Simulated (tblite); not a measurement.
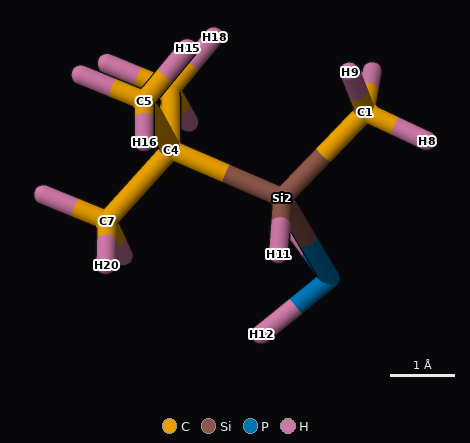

*The structure as given in the input (stick view, seen at a tilt; atoms are numbered from 1 in the order of the input).*

Bond lengths as drawn: C–C 1.53 Å, C–H 1.09 Å, C–Si 1.90 to 1.94 Å, H–P 1.40 Å, H–Si 1.48 Å and P–Si 2.25 Å.

# Geometry relaxation of C$_{5}$H$_{15}$PSi (part 1 of 2)

The run: geometry relaxation of C$_{5}$H$_{15}$PSi, SMILES C[Si@H](P)C(C)(C)C. Method and program: GFN2-xTB geometry optimisation, gas phase (tblite 0.8.0).

**Log**
```
step      E/eV     max force
  0    -614.75402    0.494
  1    -614.75956    0.222
  2    -614.76139    0.057
  3    -614.76149    0.043
  4    -614.76183    0.022
  5    -614.76185    0.016
  6    -614.76187    0.005
  7    -614.76187    0.005
  8    -614.76187    0.005
  9    -614.76188    0.005
 10    -614.76188    0.005
 11    -614.76189    0.008
 12    -614.76189    0.009
 13    -614.76190    0.010
 14    -614.76191    0.008
 15    -614.76192    0.006
 16    -614.76192    0.007
 17    -614.76193    0.006
 18    -614.76194    0.008
 19    -614.76195    0.009
 20    -614.76197    0.009
 21    -614.76198    0.011
 22    -614.76200    0.010
 23    -614.76201    0.008
 24    -614.76202    0.007
 25    -614.76203    0.010
 26    -614.76205    0.013
 27    -614.76206    0.012
 28    -614.76207    0.007
 29    -614.76208    0.009
 30    -614.76210    0.010
 31    -614.76212    0.014
 32    -614.76214    0.013
 33    -614.76215    0.009
 34    -614.76217    0.009
 35    -614.76218    0.010
 36    -614.76219    0.011
 37    -614.76221    0.008
 38    -614.76221    0.006
 39    -614.76222    0.007
 40    -614.76223    0.010
 41    -614.76225    0.013
 42    -614.76227    0.015
 43    -614.76229    0.012
 44    -614.76231    0.010
 45    -614.76233    0.008
 46    -614.76234    0.008
 47    -614.76235    0.009
 48    -614.76236    0.009
 49    -614.76237    0.009
 50    -614.76238    0.010
 51    -614.76240    0.009
 52    -614.76241    0.009
 53    -614.76242    0.008
 54    -614.76243    0.009
 55    -614.76245    0.011
 56    -614.76248    0.015
 57    -614.76250    0.016
 58    -614.76253    0.013
 59    -614.76255    0.011
 60    -614.76257    0.012
 61    -614.76259    0.016
 62    -614.76262    0.017
 63    -614.76264    0.010
 64    -614.76265    0.009
 65    -614.76267    0.009
 66    -614.76269    0.012
 67    -614.76270    0.010
 68    -614.76271    0.006
 69    -614.76271    0.006
 70    -614.76272    0.009
 71    -614.76274    0.014
 72    -614.76275    0.016
 73    -614.76277    0.009
 74    -614.76278    0.005
 75    -614.76278    0.005
 76    -614.76279    0.011
 77    -614.76281    0.014
 78    -614.76283    0.014
 79    -614.76285    0.011
 80    -614.76287    0.012
 81    -614.76290    0.016
 82    -614.76295    0.023
 83    -614.76300    0.022
 84    -614.76306    0.015
 85    -614.76310    0.014
 86    -614.76313    0.016
 87    -614.76318    0.021
 88    -614.76322    0.016
 89    -614.76325    0.012
 90    -614.76326    0.017
 91    -614.76328    0.010
 92    -614.76331    0.009
 93    -614.76334    0.021
 94    -614.76339    0.029
 95    -614.76342    0.024
 96    -614.76345    0.014
 97    -614.76347    0.006
 98    -614.76348    0.004
 99    -614.76349    0.005
100    -614.76349    0.005
101    -614.76349    0.005
102    -614.76350    0.006
103    -614.76351    0.007
104    -614.76352    0.009
105    -614.76353    0.009
106    -614.76354    0.008
107    -614.76356    0.010
108    -614.76357    0.009
109    -614.76358    0.010
110    -614.76360    0.010
111    -614.76361    0.007
112    -614.76362    0.004
113    -614.76362    0.003
```

**Trajectory as extended XYZ (Å, eV, eV/Å), 12 frames, from step=0 to step=113**
```
22
Properties=species:S:1:pos:R:3:forces:R:3 step=0 energy=-614.75402
C     2.1676    1.1513   -0.6585    0.0050   0.0120  -0.0190
Si    1.0936    0.2546    0.6318   -0.0080  -0.0060  -0.0040
P     2.1629   -1.6677    1.1271   -0.3770  -0.3190  -0.0190
C    -0.7270    0.0412    0.0104   -0.0060   0.0000  -0.0010
C    -1.3577    1.4164   -0.2142    0.0050  -0.0010   0.0040
C    -0.7673   -0.7419   -1.3023    0.0080   0.0020   0.0030
C    -1.5433   -0.7108    1.0617    0.0100  -0.0030  -0.0020
H     3.1674    1.3037   -0.2633   -0.0140   0.0000  -0.0120
H     1.7592    2.1239   -0.9150    0.0150  -0.0260   0.0040
H     2.2631    0.5732   -1.5741   -0.0030   0.0170   0.0230
H     1.0536    1.0364    1.8830   -0.0020   0.0090  -0.0010
H     1.2125   -2.1073    2.0600    0.2410   0.1120  -0.2510
H     1.5904   -2.4295    0.0968    0.1400   0.1980   0.2750
H    -2.3925    1.3087   -0.5384    0.0010   0.0010   0.0010
H    -0.8196    1.9709   -0.9794   -0.0050  -0.0070   0.0040
H    -1.3476    2.0018    0.7024    0.0000  -0.0050  -0.0050
H    -1.7970   -0.8694   -1.6363    0.0030   0.0000   0.0000
H    -0.2209   -0.2198   -2.0855   -0.0070  -0.0040   0.0110
H    -0.3302   -1.7324   -1.1799   -0.0030   0.0150  -0.0010
H    -1.5377   -0.1784    2.0109    0.0000  -0.0050  -0.0090
H    -1.1365   -1.7077    1.2268   -0.0040   0.0120  -0.0020
H    -2.5782   -0.8183    0.7377    0.0000  -0.0010  -0.0010
22
Properties=species:S:1:pos:R:3:forces:R:3 step=10 energy=-614.76188
C     2.1681    1.1502   -0.6587   -0.0010  -0.0030   0.0020
Si    1.0936    0.2536    0.6313   -0.0030  -0.0010   0.0030
P     2.1563   -1.6727    1.1271   -0.0040   0.0010   0.0010
C    -0.7273    0.0411    0.0104    0.0020  -0.0010   0.0010
C    -1.3577    1.4160   -0.2137    0.0000  -0.0010   0.0010
C    -0.7673   -0.7414   -1.3022    0.0000   0.0010   0.0010
C    -1.5433   -0.7113    1.0612    0.0010   0.0000  -0.0010
H     3.1676    1.3028   -0.2643   -0.0020  -0.0010  -0.0040
H     1.7592    2.1222   -0.9139    0.0040  -0.0030  -0.0020
H     2.2628    0.5730   -1.5740    0.0000   0.0030   0.0010
H     1.0540    1.0363    1.8821    0.0010   0.0000  -0.0030
H     1.2180   -2.1041    2.0455    0.0000   0.0030   0.0000
H     1.5904   -2.4217    0.1120    0.0000   0.0020   0.0000
H    -2.3925    1.3087   -0.5377    0.0000   0.0000   0.0010
H    -0.8196    1.9699   -0.9791   -0.0010   0.0000   0.0010
H    -1.3472    2.0012    0.7028    0.0010   0.0000   0.0010
H    -1.7969   -0.8695   -1.6365    0.0010   0.0000   0.0000
H    -0.2213   -0.2186   -2.0847   -0.0010   0.0010   0.0000
H    -0.3296   -1.7311   -1.1798    0.0010   0.0020  -0.0020
H    -1.5380   -0.1788    2.0102   -0.0010  -0.0020  -0.0010
H    -1.1363   -1.7077    1.2265    0.0000   0.0000   0.0000
H    -2.5782   -0.8191    0.7372    0.0010  -0.0010   0.0000
22
Properties=species:S:1:pos:R:3:forces:R:3 step=20 energy=-614.76197
C     2.1687    1.1473   -0.6607   -0.0020   0.0010  -0.0020
Si    1.0933    0.2549    0.6316    0.0040   0.0080   0.0030
P     2.1545   -1.6705    1.1309   -0.0040   0.0010   0.0020
C    -0.7274    0.0404    0.0111    0.0080   0.0010   0.0020
C    -1.3579    1.4157   -0.2106    0.0000  -0.0040   0.0000
C    -0.7657   -0.7391   -1.3034   -0.0010   0.0030   0.0040
C    -1.5435   -0.7147    1.0601    0.0040   0.0020  -0.0050
H     3.1698    1.2964   -0.2686   -0.0030  -0.0040  -0.0040
H     1.7638    2.1207   -0.9161    0.0000   0.0000   0.0020
H     2.2590    0.5697   -1.5763    0.0030  -0.0010   0.0020
H     1.0547    1.0410    1.8803   -0.0010   0.0000  -0.0030
H     1.2136   -2.0967    2.0488    0.0020  -0.0040   0.0000
H     1.5869   -2.4170    0.1150    0.0010  -0.0050   0.0040
H    -2.3933    1.3086   -0.5325   -0.0020   0.0030   0.0010
H    -0.8210    1.9694   -0.9769   -0.0030   0.0010   0.0020
H    -1.3448    2.0004    0.7062   -0.0020  -0.0020  -0.0020
H    -1.7954   -0.8700   -1.6361    0.0030  -0.0020  -0.0050
H    -0.2225   -0.2122   -2.0851   -0.0040  -0.0010   0.0020
H    -0.3240   -1.7277   -1.1846   -0.0020   0.0050   0.0010
H    -1.5417   -0.1826    2.0095   -0.0010  -0.0020  -0.0060
H    -1.1345   -1.7103    1.2260   -0.0020   0.0030  -0.0030
H    -2.5773   -0.8246    0.7331    0.0030  -0.0030   0.0040
22
Properties=species:S:1:pos:R:3:forces:R:3 step=30 energy=-614.76210
C     2.1698    1.1423   -0.6656    0.0000  -0.0030   0.0020
Si    1.0932    0.2593    0.6329    0.0020   0.0060  -0.0080
P     2.1490   -1.6670    1.1397    0.0070  -0.0050   0.0040
C    -0.7267    0.0416    0.0113    0.0010   0.0020   0.0000
C    -1.3603    1.4162   -0.2050   -0.0010  -0.0020   0.0000
C    -0.7629   -0.7334   -1.3059    0.0000   0.0030   0.0030
C    -1.5416   -0.7200    1.0564    0.0020   0.0020  -0.0030
H     3.1741    1.2834   -0.2789   -0.0030   0.0000   0.0020
H     1.7716    2.1188   -0.9205    0.0000  -0.0060   0.0030
H     2.2521    0.5626   -1.5806   -0.0030   0.0010   0.0020
H     1.0548    1.0530    1.8770    0.0000  -0.0060  -0.0070
H     1.2075   -2.0913    2.0576   -0.0010   0.0020   0.0050
H     1.5822   -2.4177    0.1264    0.0000   0.0010   0.0000
H    -2.3970    1.3089   -0.5230    0.0010   0.0020  -0.0010
H    -0.8266    1.9722   -0.9720   -0.0050   0.0020   0.0050
H    -1.3444    1.9986    0.7133   -0.0040   0.0000  -0.0040
H    -1.7922   -0.8707   -1.6374    0.0020   0.0020   0.0000
H    -0.2255   -0.1998   -2.0869    0.0000  -0.0040   0.0020
H    -0.3144   -1.7193   -1.1906    0.0000   0.0040  -0.0050
H    -1.5457   -0.1896    2.0066    0.0020  -0.0050  -0.0020
H    -1.1281   -1.7140    1.2209    0.0000   0.0050   0.0000
H    -2.5738   -0.8352    0.7260    0.0000   0.0000   0.0040
22
Properties=species:S:1:pos:R:3:forces:R:3 step=41 energy=-614.76225
C     2.1710    1.1339   -0.6711    0.0020   0.0000   0.0000
Si    1.0939    0.2601    0.6319   -0.0080   0.0040  -0.0100
P     2.1457   -1.6647    1.1525    0.0070  -0.0030  -0.0010
C    -0.7262    0.0444    0.0104   -0.0080   0.0030  -0.0040
C    -1.3654    1.4178   -0.1993   -0.0010  -0.0010   0.0000
C    -0.7601   -0.7253   -1.3102   -0.0010   0.0020   0.0030
C    -1.5382   -0.7248    1.0522    0.0020   0.0010  -0.0040
H     3.1776    1.2683   -0.2886    0.0020   0.0020   0.0010
H     1.7776    2.1130   -0.9232    0.0020  -0.0020  -0.0030
H     2.2451    0.5542   -1.5867   -0.0020   0.0000  -0.0010
H     1.0563    1.0607    1.8704    0.0010   0.0040   0.0100
H     1.2027   -2.0821    2.0718   -0.0020   0.0020   0.0040
H     1.5790   -2.4197    0.1424    0.0000  -0.0020   0.0010
H    -2.4023    1.3080   -0.5161    0.0060  -0.0020  -0.0010
H    -0.8360    1.9804   -0.9646    0.0010  -0.0050   0.0050
H    -1.3511    1.9968    0.7212    0.0000  -0.0050  -0.0020
H    -1.7891   -0.8680   -1.6404    0.0040   0.0030   0.0000
H    -0.2272   -0.1855   -2.0902   -0.0030  -0.0020   0.0040
H    -0.3046   -1.7086   -1.1998   -0.0020   0.0020  -0.0040
H    -1.5452   -0.1984    2.0046    0.0030  -0.0040  -0.0040
H    -1.1190   -1.7170    1.2130   -0.0040   0.0010   0.0020
H    -2.5697   -0.8444    0.7214    0.0020   0.0020   0.0030
22
Properties=species:S:1:pos:R:3:forces:R:3 step=51 energy=-614.76240
C     2.1734    1.1259   -0.6779    0.0000   0.0010  -0.0020
Si    1.0937    0.2632    0.6302   -0.0050  -0.0040  -0.0040
P     2.1430   -1.6593    1.1660    0.0030  -0.0020  -0.0010
C    -0.7265    0.0454    0.0089   -0.0030  -0.0010  -0.0010
C    -1.3716    1.4170   -0.1927    0.0040  -0.0010   0.0020
C    -0.7588   -0.7151   -1.3169    0.0000   0.0000   0.0020
C    -1.5343   -0.7316    1.0479   -0.0010   0.0000  -0.0010
H     3.1824    1.2535   -0.2992    0.0010   0.0000   0.0000
H     1.7872    2.1072   -0.9319   -0.0020   0.0020   0.0000
H     2.2388    0.5431   -1.5921    0.0050  -0.0010  -0.0010
H     1.0594    1.0675    1.8667   -0.0030   0.0070   0.0020
H     1.2003   -2.0649    2.0912    0.0020   0.0000   0.0020
H     1.5745   -2.4252    0.1651   -0.0040   0.0020   0.0010
H    -2.4070    1.3042   -0.5137    0.0090   0.0010  -0.0010
H    -0.8414    1.9863   -0.9523   -0.0040   0.0040   0.0050
H    -1.3630    1.9889    0.7322    0.0010   0.0010  -0.0030
H    -1.7876   -0.8598   -1.6467    0.0030  -0.0010   0.0010
H    -0.2301   -0.1662   -2.0933   -0.0020  -0.0020   0.0010
H    -0.2979   -1.6968   -1.2155   -0.0030   0.0000  -0.0010
H    -1.5393   -0.2097    2.0028    0.0020  -0.0060   0.0020
H    -1.1135   -1.7240    1.2025   -0.0020   0.0010   0.0000
H    -2.5668   -0.8507    0.7202    0.0010   0.0000  -0.0020
```

Time and hardware: the GFN2-xTB geometry optimisation behind this (22 atoms in its input) took 0.73 s of wall time on one thread of Arm Neoverse V2. The host was shared, so the time is rough.
